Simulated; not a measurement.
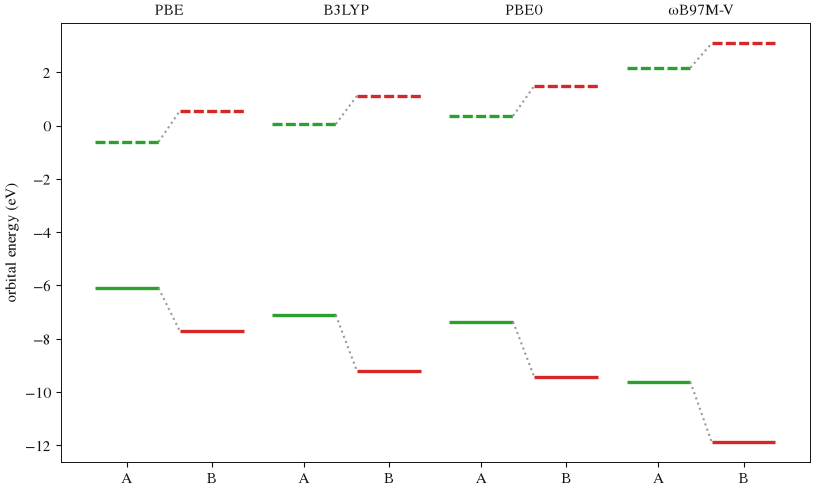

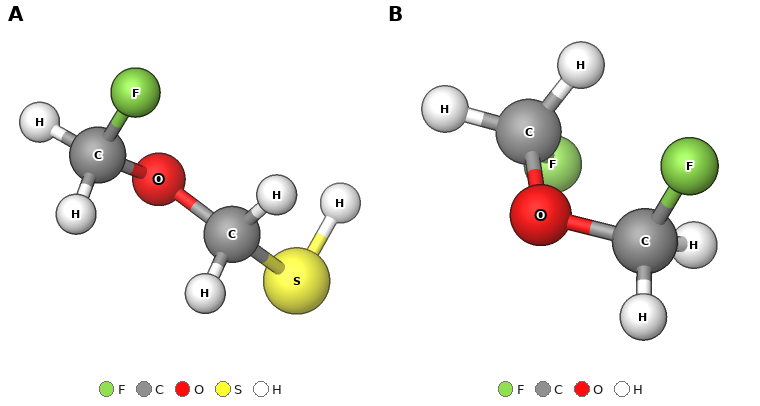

One change: A, C₂H₅FOS (SMILES FCOCS), becomes B, C₂H₄F₂O (SMILES FCOCF). SH on C is replaced by F. HOMO (solid) and LUMO (dashed) computed in def2-TZVPP at PBE0-D4/def2-TZVP geometries, both minima by their frequencies, gas phase. Empty levels above zero depend strongly on the basis.

What does the change do to HOMO and LUMO?

Answer. PBE: the HOMO falls by 1.60 eV, the LUMO rises by 1.16 eV, and the separation goes from 5.50 to 8.26 eV. B3LYP: the HOMO falls by 2.11 eV, the LUMO rises by 1.07 eV, and the separation goes from 7.17 to 10.35 eV. PBE0: the HOMO falls by 2.08 eV, the LUMO rises by 1.13 eV, and the separation goes from 7.73 to 10.94 eV. ωB97M-V: the HOMO falls by 2.26 eV, the LUMO rises by 0.91 eV, and the separation goes from 11.79 to 14.95 eV.

Do the functionals agree on the effect?

Answer. They agree on the direction for both levels; the HOMO shift lies between −2.26 and −1.60 eV and the LUMO shift between 0.91 and 1.16 eV, while the separations themselves differ by up to 6.7 eV between functionals.

Caveats: one conformer of each flexible molecule.
